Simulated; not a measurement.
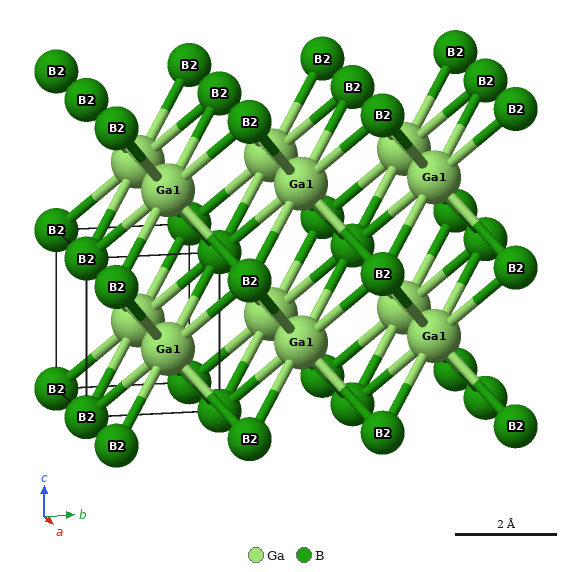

This is the input geometry for a relaxation of crystalline GaB (a generated structure, set up in P4/mmm). A ball-and-stick model of the cell of the calculation, repeated 2 × 3 × 2 with one cell outlined, seen slightly off an axis.

The run lets cell and atoms move.

These are results of Kohn-Sham DFT of a periodic cell, PBEsol0, built-in PAW, not measurements.

Input file:
```yaml
crystal:
  lattice:
    - [2.71824, 0.0, 0.0]
    - [0.0, 2.71824, 0.0]
    - [0.0, 0.0, 3.23621]
  atoms:
    - { symbol: Ga, position: [0.5, 0.5, 0.5] }
    - { symbol: B, position: [0.0, 0.0, 0.0] }
hamiltonian:
  xc: { exchange: pbesol, correlation: pbesol, exx: { coeff: 0.25 } }
  pseudopotentials: { kind: paw }
kpoints:
  mp_grid: { grid: [5, 5, 4] }
scf:
  occupations: { method: fermi_dirac, width: 0.05 }
output:
  forces: true
  stress: true
  eigenvalues: true
relax:
  f_tol: 0.01
  max_steps: 40
  cell: { stress_tol: 0.05 }
```

Predict the outcome.

Over 5 accepted moves (7 points after the start) the energy falls by 18.4 meV per atom. All forces vanish by symmetry, so only the cell relaxes. Pressure: −7.27 GPa at the start and 0.00 GPa at the end. The SCF was repeated twice at an unchanged geometry on a basis and grid sized afresh for the cell, which shifted the energy by 0.7 meV per atom at most. The atoms keep their places relative to the cell (all moves are under 0.005 Å). Cell: a = b 2.718 → 2.669 Å (−1.8 %), c 3.236 → 3.151 Å (−2.6 %). Volume −6.1 %. Near-neighbour distances that change, for instance: Ga1–B2 2.513 → 2.458 Å. The space group stays P4/mmm (No. 123). The run took 41 s on 1 × NVIDIA H100 80GB HBM3 with 2 threads of AMD EPYC 7R13 Processor (Zen 3), on a shared host, peak memory 1.6 GiB.

The end point in the same view:

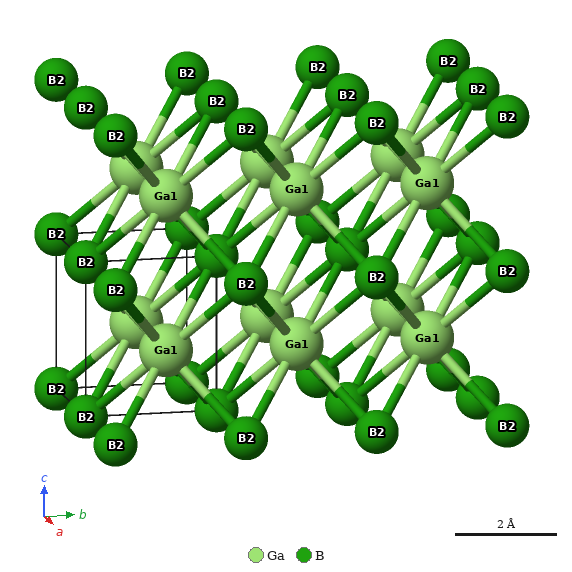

Limits of the set-up: the k-point mesh may be coarse for a cell with partly filled bands.
